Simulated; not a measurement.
## NiSbO3: single-point calculation

The run: single-point calculation of NiSbO3 (10 atoms in the cell). Method and program: DFT with r2SCAN, PAW plane waves, spin-polarised.

The structure is a generated one, with these elements put on the sites of a known structure type; it need not be a known phase. It belongs to a series of runs on one base structure; here: another self-consistent electronic state. Figures and captions count atoms from 1; the log counts them from 0 in places.

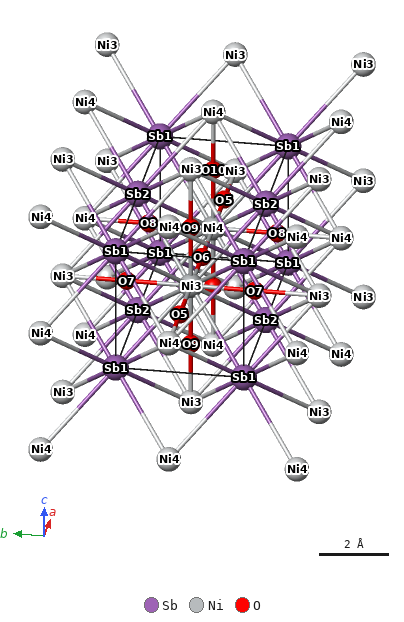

*The structure as given in the input (ball-and-stick view of the cell of the calculation, seen at an oblique angle; neighbours outside the cell are drawn fainter; atoms are numbered from 1 in the order of the input).*

**The input**
```yaml
crystal:
  lattice:
    - [7.57221978, 0.0, 0.0]
    - [0.0, 3.78610989, 0.0]
    - [0.0, 0.0, 3.78610989]
  atoms:
    - { symbol: Sb, position: [0.0, 0.0, 0.0] }
    - { symbol: Sb, position: [0.5, 0.0, 0.0] }
    - { symbol: Ni, position: [0.25, 0.5, 0.5] }
    - { symbol: Ni, position: [0.75, 0.5, 0.5] }
    - { symbol: O, position: [0.0, 0.5, 0.5] }
    - { symbol: O, position: [0.5, 0.5, 0.5] }
    - { symbol: O, position: [0.25, 0.0, 0.5] }
    - { symbol: O, position: [0.75, 0.0, 0.5] }
    - { symbol: O, position: [0.25, 0.5, 0.0] }
    - { symbol: O, position: [0.75, 0.5, 0.0] }
kpoints:
  mp_grid: { grid: [3, 6, 6], shift: [0, 0, 0] }
magnetization:
  spin_polarized: true
scf:
  occupations: { method: methfessel_paxton, width: 0.288 }
  lower_state_search: "off"
  max_iter: 200
hamiltonian:
  pseudopotentials: { kind: paw }
  xc: r2scan
basis:
  ecutwfc: 500
  fft_grid_basis: typed
output:
  forces: true
  stress: true
  eigenvalues: true
  bader: true
  populations: true
  elf: true
  write_potential: true
  volumetric_format: npy
  dos:
    e_range: [-12, 8]
    de: 0.05
    projected: { site_lists: { Ni: [Ni], O: [O], Sb: [Sb] } }
checkpoint:
  read: saved_state
```

Launch command:
```bash
dft run input.yaml --threads 2 --pin off --max-ram 5120MiB --backend cpu --events-out ev --progress --plain --runs-dir out
```

**The program's output**
```
band count auto-derived: 63 (N_el = 102.0; filled up to band 51; 62 by the electrons, moments and atoms)
Engine: dft, x86_64-unknown-linux-gnu
Pseudopotentials: kind: paw
Pseudopotential: Sb, paw, valence charge 15, recommended cutoff 500 eV (meta_gga), Sb.paw
Pseudopotential: Ni, paw, valence charge 18, recommended cutoff 500 eV (meta_gga), Ni.paw
Pseudopotential: O, paw, valence charge 6, recommended cutoff 500 eV (meta_gga), O.paw
Functional definition: r2SCAN
  parameter k0 = 0.174
  parameter k1 = 0.065
  parameter a1 = 4.9479
  exchange = r2scan_x(k0 = k0, k1 = k1, a1 = a1)
  correlation = r2scan_c
Crystal: 10 atoms, lattice volume = 108.545 Å³
Basis set: ecut = 500 eV, 2763 PW (Γ), exchange–correlation on 240×120×120 points (64 copies of the dense FFT grid, shifted against one another)
Bands: 63, of which v1, the nominal top of the filled ones, is band 51 counted from 1 (50 counted from 0)
Symmetry: 32 space group operations
Space group: Pm-3m (ITA 221), of the structure as read, at distance tolerance 4.8e-5 Å
k-points: 20 of 108
Non-local potential: Sb, projectors of the file, l = 0: 2, l = 1: 2, l = 2: 2, l = 3: 2
Non-local potential: Ni, projectors of the file, l = 0: 3, l = 1: 2, l = 2: 3, l = 3: 1
Non-local potential: O, projectors of the file, l = 0: 2, l = 1: 2, l = 2: 1
PAW form: soft (Blöchl's): semilocal exchange-correlation on the pseudo side does not see the compensation charge
PAW frozen core: Sb, regenerated for the run's functional (the file was generated under x = pbe(κ = 0.804, μ = 0.2195149727645171), c = pbe(β = 0.06672455060314922))
PAW frozen core: Ni, regenerated for the run's functional (the file was generated under x = pbe(κ = 0.804, μ = 0.2195149727645171), c = pbe(β = 0.06672455060314922))
PAW frozen core: O, regenerated for the run's functional (the file was generated under x = pbe(κ = 0.804, μ = 0.2195149727645171), c = pbe(β = 0.06672455060314922))
PAW one-centre angular grid: Sb, 590 points (default); XC on 160 Gauss nodes
PAW one-centre angular grid: Ni, 590 points (default); XC on 160 Gauss nodes
PAW one-centre angular grid: O, 302 points (default); XC on 160 Gauss nodes
Initial density: read from a saved state, or passed on in memory by an earlier SCF of this step, an earlier step, the calling program or the single point that the run made first
Initial wavefunctions: pseudopotential atomic-orbital guess
Functional: x = r2scan, c = r2scan; τ floored in thin density (d = 2e-4 eV/Å³)
iter 1 solved again at ethr=9.95e-5 eV; its pass at ethr=3.10e-3 eV (dr2=1.01e-1 eV) is discarded
SCF iter   1: F=—  HF=-28091.098805 eV  |F-HF|=—  |Δ(HF+E_count)|=         —  Δρ=2.70e-2 (↑1.42e-2 ↓2.70e-2)  dr2=1.02e-1  dr2_τ=1.11e-2  dr2_m=1.15e-1  M=1.303 μB ∫|m|=1.379 μB  β_m=0.30  ethr=9.95e-5  ⟨swp⟩=2.0  Hψ=12482  notcnv=0
preconditioner: auto → Kerker (q_TF=auto, 2.700 Å⁻¹)  [metal: Δε(μ)=0.022 eV  Ē_g=17.273 eV  σ=0.288 eV  W_gap=0.07  n_scr=38 (ndim 8)  ℏωp=33.1 eV  f_vac=0.002  D(μ)=2.63/eV (n_scr^D=16)]
spin=Collinear: Kerker preconditioning applied to the charge; magnetization (m = ρ↑ − ρ↓) channel mixes plain (no charge-response kernel on spin).
SCF iter   2: F=—  HF=-28091.979387 eV  |F-HF|=—  |Δ(HF+E_count)|=   8.81e-1  S|Δr|=    0.00e0  Δρ=2.03e-2 (↑1.19e-2 ↓2.03e-2)  dr2=4.49e-2  dr2_τ=2.36e-2  dr2_m=1.01e-1  M=1.380 μB ∫|m|=1.450 μB  β_m=0.64  ethr=9.95e-5  ⟨swp⟩=2.0  Hψ=4546  notcnv=0
SCF iter   3: F=—  HF=-28092.582743 eV  |F-HF|=—  |Δ(HF+E_count)|=   6.03e-1  S|Δr|=    0.00e0  Δρ=1.68e-2 (↑6.22e-3 ↓1.68e-2)  dr2=9.64e-2  dr2_τ=1.33e-3  dr2_m=1.24e-1  M=1.747 μB ∫|m|=1.813 μB  β_m=0.82  ethr=4.40e-5  ⟨swp⟩=2.0  Hψ=4881  notcnv=0
SCF iter   4: F=—  HF=-28092.626333 eV  |F-HF|=—  |Δ(HF+E_count)|=   4.36e-2  S|Δr|=    0.00e0  Δρ=8.58e-3 (↑6.52e-3 ↓8.58e-3)  dr2=9.61e-3  dr2_τ=5.63e-4  dr2_m=5.32e-2  M=1.946 μB ∫|m|=2.070 μB  β_m=0.28  ethr=4.40e-5  ⟨swp⟩=2.0  Hψ=4804  notcnv=0  defer=1
SCF iter   5: F=—  HF=-28092.622057 eV  |F-HF|=—  |Δ(HF+E_count)|=   4.28e-3  S|Δr|=    0.00e0  Δρ=6.36e-3 (↑4.87e-3 ↓6.36e-3)  dr2=4.61e-3  dr2_τ=1.41e-3  dr2_m=1.78e-2  M=1.985 μB ∫|m|=2.170 μB  β_m=0.41  ethr=9.42e-6  ⟨swp⟩=2.0  Hψ=4755  notcnv=0  defer=2
SCF iter   6: F=—  HF=-28092.642067 eV  |F-HF|=—  |Δ(HF+E_count)|=   2.00e-2  S|Δr|=    0.00e0  Δρ=6.61e-3 (↑3.84e-3 ↓6.61e-3)  dr2=1.11e-2  dr2_τ=8.28e-4  dr2_m=2.05e-2  M=1.995 μB ∫|m|=2.301 μB  β_m=0.89  ethr=4.52e-6  ⟨swp⟩=2.0  Hψ=4647  notcnv=0  defer=3
SCF iter   7: F=—  HF=-28092.659230 eV  |F-HF|=—  |Δ(HF+E_count)|=   1.72e-2  S|Δr|=    0.00e0  Δρ=3.82e-3 (↑2.75e-3 ↓3.82e-3)  dr2=1.78e-3  dr2_τ=9.80e-5  dr2_m=1.04e-2  M=1.986 μB ∫|m|=2.190 μB  β_m=0.83  ethr=4.52e-6  ⟨swp⟩=2.0  Hψ=4603  notcnv=0  defer=3
SCF iter   8: F=—  HF=-28092.659233 eV  |F-HF|=—  |Δ(HF+E_count)|=   3.92e-6  S|Δr|=    0.00e0  Δρ=4.31e-3 (↑2.75e-3 ↓4.31e-3)  dr2=2.41e-3  dr2_τ=6.15e-5  dr2_m=1.23e-2  M=1.986 μB ∫|m|=2.188 μB  β_m=0.77  ethr=1.74e-6  ⟨swp⟩=1.1  Hψ=2649  notcnv=0  defer=3
SCF iter   9: F=—  HF=-28092.663344 eV  |F-HF|=—  |Δ(HF+E_count)|=   4.11e-3  S|Δr|=    0.00e0  Δρ=1.81e-3 (↑1.03e-3 ↓1.81e-3)  dr2=6.36e-4  dr2_τ=1.00e-5  dr2_m=1.97e-3  M=1.985 μB ∫|m|=2.221 μB  β_m=0.89  ethr=1.74e-6  ⟨swp⟩=2.0  Hψ=3930  notcnv=0  defer=3
SCF iter  10: F=—  HF=-28092.664048 eV  |F-HF|=—  |Δ(HF+E_count)|=   7.03e-4  S|Δr|=    0.00e0  Δρ=5.29e-4 (↑2.80e-4 ↓5.29e-4)  dr2=6.48e-5  dr2_τ=8.69e-7  dr2_m=1.60e-4  M=1.983 μB ∫|m|=2.236 μB  β_m=0.83  ethr=6.23e-7  ⟨swp⟩=1.9  Hψ=3627  notcnv=0  defer=3
SCF iter  11: F=—  HF=-28092.664094 eV  |F-HF|=—  |Δ(HF+E_count)|=   4.61e-5  S|Δr|=    0.00e0  Δρ=6.64e-5 (↑1.33e-5 ↓6.64e-5)  dr2=3.00e-6  dr2_τ=2.07e-8  dr2_m=1.12e-6  M=1.983 μB ∫|m|=2.242 μB  β_m=0.88  ethr=6.35e-8  ⟨swp⟩=2.0  Hψ=3958  notcnv=0  defer=3
SCF iter  12: F=—  HF=-28092.664094 eV  |F-HF|=—  |Δ(HF+E_count)|=   4.78e-7  S|Δr|=    0.00e0  Δρ=1.64e-5 (↑6.77e-6 ↓1.64e-5)  dr2=2.97e-7  dr2_τ=3.55e-9  dr2_m=9.97e-8  M=1.983 μB ∫|m|=2.241 μB  β_m=0.94  ethr=2.94e-9  ⟨swp⟩=2.0  Hψ=3379  notcnv=0  defer=3
SCF iter  13: F=—  HF=-28092.664094 eV  |F-HF|=—  |Δ(HF+E_count)|=   5.87e-8  S|Δr|=    0.00e0  Δρ=7.61e-6 (↑6.27e-6 ↓7.61e-6)  dr2=1.47e-7  dr2_τ=2.83e-9  dr2_m=2.76e-9  M=1.983 μB ∫|m|=2.241 μB  β_m=0.84  ethr=9.80e-11  ⟨swp⟩=13.1  Hψ=17334  notcnv=0
SCF iter  14: F=-28092.664094 eV  HF=-28092.664094 eV  |F-HF|=1.92e-8  |Δ(HF+E_count)|=   1.65e-8  S|Δr|=    0.00e0  Δρ=4.22e-6 (↑1.88e-6 ↓4.22e-6)  dr2=3.06e-8  dr2_τ=1.13e-10  dr2_m=2.19e-9  M=1.983 μB ∫|m|=2.241 μB  ethr=9.80e-11  ⟨swp⟩=7.2  Hψ=13782  notcnv=0
SCF 1 converged in 14 iterations: F = -28092.664094 eV  dr2 = 3.06e-8
  greatest PAW one-centre occupation: 1.001 electrons in one spin orbital (limit 2), on the Ni atom at site 3 (counted from 0), in its partial waves of l = 1
```

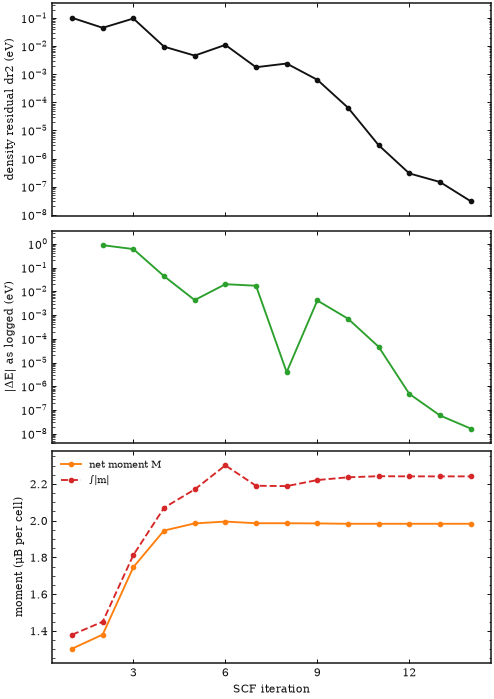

*Convergence of the self-consistent field: density residual dr2, size of the energy change and magnetic moment against the SCF iteration.*

The residual falls unevenly and jumps up by a factor of two or more 2 times on the way down. The net moment goes from 1.3 to 2.0 μB per cell.

```
this state was not tested for a lower state beside it, because cold or Methfessel-Paxton smearing, or corrected tetrahedra, fill the levels in a way that the test cannot read (fill_not_monotonic; see scf.lower_state_search)
SCF converged after 14 iterations
Magnetization: 1.9832 μB (51.9916 up, 50.0084 down)
Absolute magnetization: 2.2458 μB (∫|ρ↑−ρ↓|, with the PAW one-centre terms)
Spin contamination: 0.0999 ħ² per cell (⟨S²⟩ above its minimum at these occupations)
Per-site moments (μB) at R_I (Å): [(-0.003822397118511049, 1.1043383907337871), (-0.003822397118511049, 1.1043383907337871), (0.9836916890026455, 0.7808851648125), (0.9836916890026457, 0.7808851648124999), (-0.008528691772819678, 0.7808851648125), (-0.008528691772819862, 0.7808851648124999), (-0.008527668161915481, 0.7808851648125), (-0.008527668161915481, 0.7808851648125), (-0.008527668161915285, 0.7808851648125), (-0.008527668161915285, 0.7808851648125)]
Free energy (F): -28092.664094 eV
Harris-Foulkes:  -28092.664094 eV  (|F-HF|=1.92e-8)
Internal energy: -28092.677831 eV  (E = F + TS)
E sigma→0 (E₀):  -28092.667529 eV
Entropy (-TS):   0.013737 eV (1.374 meV/atom)
Fermi energy:    12.163431 eV
--- Per-component energies (eV) ---
  E_band       = -1040.547988
  E_kinetic    = 2011.479038
  E_local      = -12888.864049  (includes V_loc(G=0)·N_el)
  E_nonlocal   = 2277.842044
  E_hartree    = 5432.525997
  E_xc         = -849.929830
  E_vxc        = -1066.600785  (∫ρ·V_xc dr)
  E_paw        = -13427.906720  (= ΣΔE_a)
  E_vpaw       = -2309.065515  (= ΣTr[D̂ρ^β])
  E_aug_tail   = 0.006468  (compensation charges beyond the density's cutoff)
  E_vtau       = 69.588062  (kinetic-family band-sum trace: ∫τ·v_τ [+ j·A + Jᵃ·Aᵃ] dr)
  E_ewald      = -10648.051071
  E_core_change = 0.220291  (= ΣΔE_core)
  E_smearing   = 0.013737  (= −TS)
  E_closure    = -0.000000  (closes the sum)
  Σ components = -28092.664094   (vs F -28092.664094, Δ=0.00e0)
--- Forces (eV/Å), atoms counted from 1 ---
  atom   1  Sb     0.00000000    -0.00000000     0.00000000
  atom   2  Sb     0.00000000    -0.00000000    -0.00000000
  atom   3  Ni     0.00000000    -0.00000000     0.00000000
  atom   4  Ni     0.00000000     0.00000000     0.00000000
  atom   5  O     -0.00000000     0.00000000     0.00000000
  atom   6  O     -0.00000000     0.00000000     0.00000000
  atom   7  O      0.00000000     0.00000000     0.00000000
  atom   8  O      0.00000000    -0.00000000     0.00000000
  atom   9  O     -0.00000000     0.00000000     0.00000000
  atom  10  O      0.00000000     0.00000000     0.00000000
  max |Σ_I F_I| component: 2.12e-28 eV/Å
--- Stress (GPa, compression-positive) ---
       -3.979525      -0.000000       0.000000
        0.000000      -3.979831       0.000000
        0.000000       0.000000      -3.979831
  P = ⅓ Tr σ = -3.9797 GPa (-39.797 kbar)
--- Band table (eV; the first three rows and the last of 40) ---
  k-point 0 ↑: bands = ["-96.7145", "-96.7144", "-55.5842", "-55.5837", "-55.5837", "-55.5837", "-55.5837", "-55.5837", "-18.5293", "-18.5293", "-18.5265", "-18.5108", "-18.5072", "-18.5072", "-18.5009", "-18.5009", "-18.5009", "-18.5005", "-8.4794", "-7.6688", "-6.8570", "-6.2705", "-6.2704", "-6.2491", "2.9788", "4.4269", "5.3245", "6.1351", "6.1351", "6.1351", "7.1774", "7.1774", "7.3289", "7.3289", "9.0614", "9.0614", "9.0614", "9.0716", "9.3116", "9.5352", "9.5352", "9.5378", "9.8547", "9.8547", "9.8547", "10.1543", "10.1543", "10.1543", "10.3237", "10.3237", "10.7591", "10.7591", "11.3497", "12.1264", "13.0355", "16.1637", "16.1637", "17.5263", "17.5263", "17.5263", "20.8335", "20.8335", "21.8918"]
  k-point 1 ↑: bands = ["-96.7144", "-96.7144", "-55.5842", "-55.5838", "-55.5838", "-55.5837", "-55.5837", "-55.5836", "-18.5286", "-18.5247", "-18.5234", "-18.5100", "-18.5089", "-18.5071", "-18.5025", "-18.5025", "-18.5021", "-18.5008", "-8.3336", "-7.5405", "-6.8164", "-6.3567", "-6.2946", "-6.2651", "2.7871", "3.8128", "5.3206", "6.2785", "6.2786", "6.3934", "6.6248", "7.1207", "7.2721", "7.3708", "8.6165", "8.6166", "8.8150", "8.9919", "9.0569", "9.0639", "9.5348", "9.5754", "9.7107", "10.0877", "10.0877", "10.3191", "10.3191", "10.4107", "10.4307", "10.5654", "10.8136", "11.1597", "11.5657", "12.8492", "13.8211", "15.7238", "16.0127", "16.2960", "17.1388", "17.1388", "21.3516", "21.9975", "22.5669"]
  k-point 2 ↑: bands = ["-96.7144", "-96.7144", "-55.5841", "-55.5841", "-55.5840", "-55.5837", "-55.5837", "-55.5836", "-18.5272", "-18.5189", "-18.5155", "-18.5154", "-18.5069", "-18.5056", "-18.5056", "-18.5052", "-18.5033", "-18.5006", "-7.9598", "-7.2102", "-6.7323", "-6.6182", "-6.4574", "-6.2544", "2.4063", "3.1689", "5.2200", "5.7667", "5.7724", "6.6750", "6.6750", "7.3013", "7.4712", "7.4847", "7.9260", "7.9260", "8.0269", "8.4039", "9.0387", "9.0691", "9.4369", "9.5391", "10.0946", "10.2462", "10.2462", "10.6237", "10.6471", "10.6471", "10.8521", "10.9164", "10.9589", "11.6747", "12.0059", "13.9716", "14.3198", "14.8654", "15.1464", "15.8209", "16.4640", "16.4640", "22.5202", "23.6614", "24.5826"]
  k-point 19 ↓: bands = ["-94.7429", "-94.7429", "-53.7161", "-53.7161", "-53.7161", "-53.7161", "-53.7159", "-53.7156", "-18.5191", "-18.5186", "-18.5157", "-18.5157", "-18.5141", "-18.5105", "-18.5105", "-18.5049", "-18.5008", "-18.5004", "-6.8027", "-6.6679", "-6.6679", "-6.6405", "-6.5935", "-6.5935", "2.5026", "3.3137", "4.8056", "5.2756", "5.3078", "5.3078", "6.3017", "6.3017", "6.4064", "6.8910", "6.8993", "7.0646", "7.6395", "8.0609", "9.2790", "9.2790", "10.4941", "10.4941", "10.8812", "11.0823", "11.0823", "11.1759", "11.1774", "11.2757", "11.2757", "11.3048", "14.2029", "15.5848", "15.6593", "16.1155", "16.1155", "16.3350", "16.3380", "16.8980", "16.8980", "16.9169", "23.2465", "23.6609", "23.6609"]
--- Löwdin populations: 10 sites ---
  site symbol       q [e]    m [muB]
     0     Sb     13.5906    -0.0080
     1     Sb     13.5906    -0.0080
     2     Ni     16.6697     0.9844
     3     Ni     16.6697     0.9844
     4      O      6.8394     0.0023
     5      O      6.8394     0.0023
     6      O      6.8394     0.0023
     7      O      6.8394     0.0023
     8      O      6.8394     0.0023
     9      O      6.8394     0.0023
  spilling = 0.004343 (of n_electrons = 102.000000)
--- Bader charges: 10 sites ---
  site symbol  charge [e]  shift [e]    m [muB]
     0     Sb      1.8772     0.0000    -0.0067
     1     Sb      1.8772     0.0000    -0.0067
     2     Ni      1.5079     0.0143     1.0234
     3     Ni      1.5079     0.0143     1.0234
     4      O     -1.1284     0.0048    -0.0084
     5      O     -1.1284     0.0048    -0.0084
     6      O     -1.1283     0.0048    -0.0084
     7      O     -1.1284     0.0048    -0.0084
     8      O     -1.1283     0.0048    -0.0084
     9      O     -1.1284     0.0048    -0.0084
  estimated error of the sums over rays = 4.4e-4 e
```

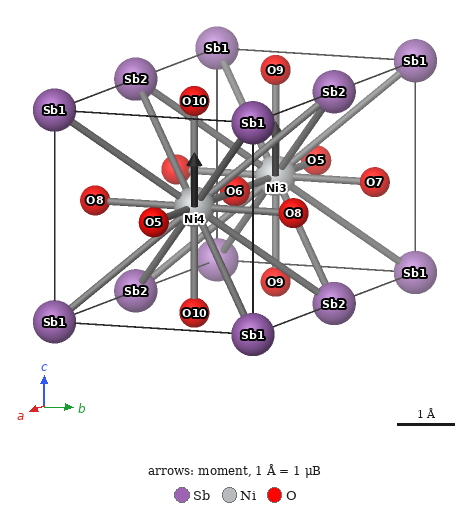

*Magnetic moments of the sites as black arrows (ball-and-stick view of the cell of the calculation, seen slightly off an axis; atoms are numbered from 1 in the order of the input); small moments hardly show. The run is collinear, so the axis drawn is arbitrary.*

Site moments: Ni3, Ni4 (0.98 μB). They are counted near the atoms and needn't add up to the moment of the cell.

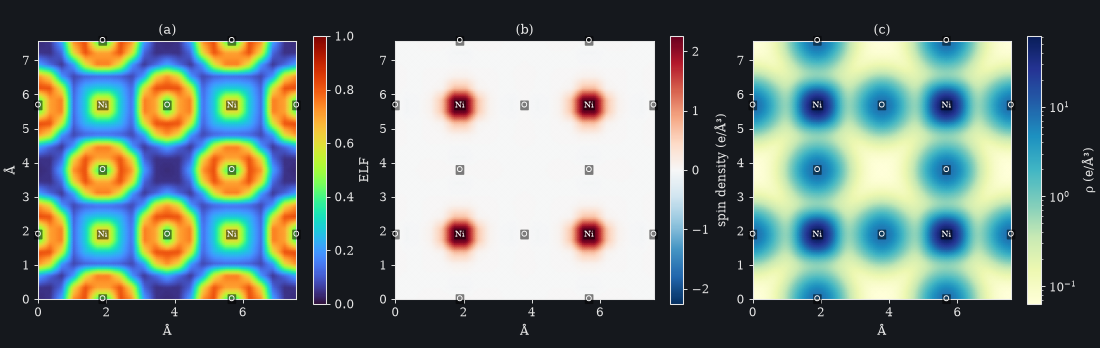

*(a) electron localisation function; (b) spin density; (c) valence pseudo-density on the plane of lattice vectors 2 and 3 of the input at fractional height 0.750 along vector 1, 2 × 2 cells, interpolated from points about 0.3 Å apart.*

The plane passes within 0.2 Å of Ni and O sites. The density in this plane falls to 0.063 e/Å³ at its lowest. The fields are smooth PAW fields, not the true ones close to the nuclei.

**Summary**

```tsv
quantity	value
outcome	converged
space group (tolerance 0.01 Å)	Pm-3m (221)
electrons treated	102
free energy	−28092.6641 eV
Fermi energy	12.163 eV
net moment of the cell	1.98 μB
integrated absolute moment	2.25 μB
pressure	−3.98 GPa
largest force (length of the vector)	under 0.001 eV/Å
hardware	2 threads of an x86-64 CPU, shared host
wall time	42 s (CPU time 85 s)
peak memory	0.84 GiB
```

**Notes**

The program warns: the state was not tested for a lower one. This electronic state lies 8 meV per atom above the lowest one found.
